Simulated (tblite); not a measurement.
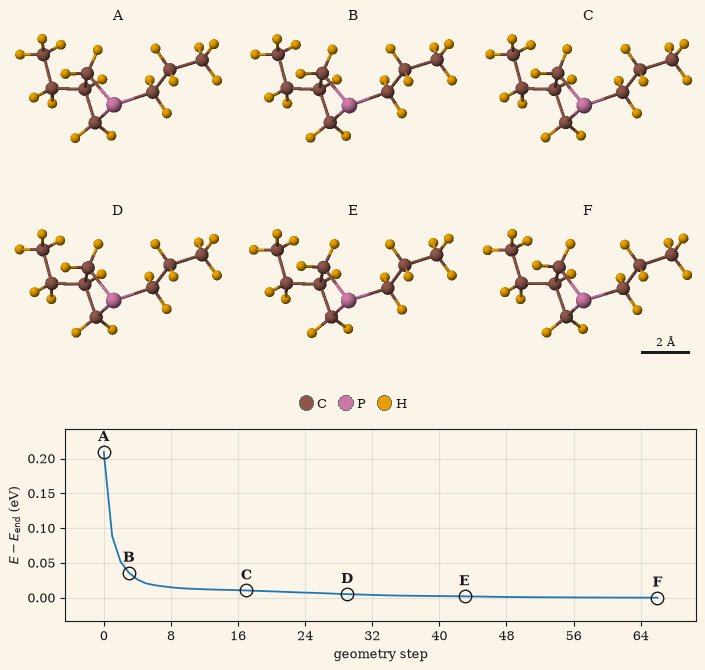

Frames of a relaxation of C₈H₁₇P, marked on the history of the run. The picture is a ball-and-stick view, seen at a tilt.

The calculation used GFN2-xTB geometry optimisation, gas phase in tblite 0.8.0. 

Describe the path.

The atom that moves furthest after the best rigid fit is an H atom (0.21 Å). Largest moves by element: H 0.21 Å, C 0.14 Å, P 0.06 Å. Among the contacts that change: C–P 1.823 → 1.878 Å, C–C 1.566 → 1.539 Å, C–P 1.844 → 1.866 Å, C–H 1.105 → 1.093 Å. Bond angles that change, for instance: C–P–C 102.3° → 97.9°, C–P–C 103.1° → 98.9°, C–C–H 115.3° → 112.0°. The energy falls by 0.209 eV in 66 geometry steps. The run took 0.5 s on 1 thread of Arm Neoverse V2, on a shared host. From step 0 to 3: the P atom moves most (0.08 Å), energy −0.174 eV. From step 3 to 17: an H atom moves most (0.05 Å), energy −0.025 eV. From step 17 to 29: H atoms move most (0.07 Å), energy −0.005 eV. From step 29 to 43: H atoms move most (0.07 Å), energy −0.003 eV. From step 43 to 66: an H atom moves most (0.07 Å), energy −0.002 eV.

```json
{"step": "0", "E − E(0), eV": "0.0000"}
{"step": "1", "E − E(0), eV": "-0.1209"}
{"step": "2", "E − E(0), eV": "-0.1575"}
{"step": "3", "E − E(0), eV": "-0.1735"}
{"step": "4", "E − E(0), eV": "-0.1831"}
{"step": "5", "E − E(0), eV": "-0.1887"}
{"step": "6", "E − E(0), eV": "-0.1912"}
{"step": "7", "E − E(0), eV": "-0.1929"}
{"step": "8", "E − E(0), eV": "-0.1944"}
{"step": "9", "E − E(0), eV": "-0.1955"}
{"step": "10", "E − E(0), eV": "-0.1962"}
{"step": "13", "E − E(0), eV": "-0.1976"}
{"step": "16", "E − E(0), eV": "-0.1985"}
{"step": "19", "E − E(0), eV": "-0.1998"}
{"step": "22", "E − E(0), eV": "-0.2011"}
{"step": "25", "E − E(0), eV": "-0.2024"}
{"step": "28", "E − E(0), eV": "-0.2038"}
{"step": "31", "E − E(0), eV": "-0.2049"}
{"step": "34", "E − E(0), eV": "-0.2060"}
{"step": "37", "E − E(0), eV": "-0.2066"}
{"step": "39", "E − E(0), eV": "-0.2068"}
{"step": "42", "E − E(0), eV": "-0.2072"}
{"step": "45", "E − E(0), eV": "-0.2077"}
{"step": "48", "E − E(0), eV": "-0.2083"}
{"step": "51", "E − E(0), eV": "-0.2086"}
{"step": "54", "E − E(0), eV": "-0.2088"}
{"step": "57", "E − E(0), eV": "-0.2090"}
{"step": "60", "E − E(0), eV": "-0.2091"}
{"step": "63", "E − E(0), eV": "-0.2092"}
{"step": "66", "E − E(0), eV": "-0.2093"}
```
